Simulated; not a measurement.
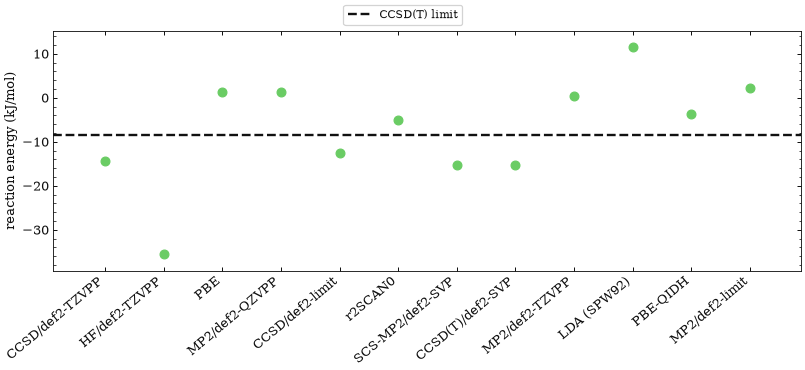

Electronic reaction energy of GeH₃SCl ([SH][GeH2][Cl]) + SiH₃ ([SiH3]) [doublet] → GeH₂SCl ([S][GeH2][Cl]) [doublet] + SiH₄ ([SiH4]) (SMILES in brackets) at several levels (functionals in def2-TZVPP unless a basis is named), isolated molecules at PBE0-D4 triple-zeta geometries, minima by their frequencies, no zero-point or thermal terms. The line is frozen-core CCSD(T) at the basis limit (MP2 extrapolated from triple and quadruple zeta, plus CCSD(T) less MP2 in a smaller set). PBE-QIDH holds a correlation term that converges slowly with the basis, so part of the distance to the limit is basis error. No dispersion term is added to PBE-QIDH. The distance of CCSD/def2-TZVPP, MP2/def2-QZVPP, SCS-MP2/def2-SVP, CCSD(T)/def2-SVP and MP2/def2-TZVPP to the limit includes basis error.

Question: What range do the values span, the line included?

Answer: From −35.5 kJ/mol (HF/def2-TZVPP) to 11.4 kJ/mol (LDA (SPW92)).

Question: What do zero-point energy and temperature add?

Answer: Zero-point change 2.7 kJ/mol; at 298.15 K and 1 bar the CCSD(T) limit plus thermal terms gives an enthalpy of reaction of −7.2 and a free energy of −2.4 kJ/mol (harmonic PBE0-D4 modes, ideal gas).

Note: no scalar relativity up to krypton; outer-core shells are correlated without core-valence functions, which makes the correlated values less sure.
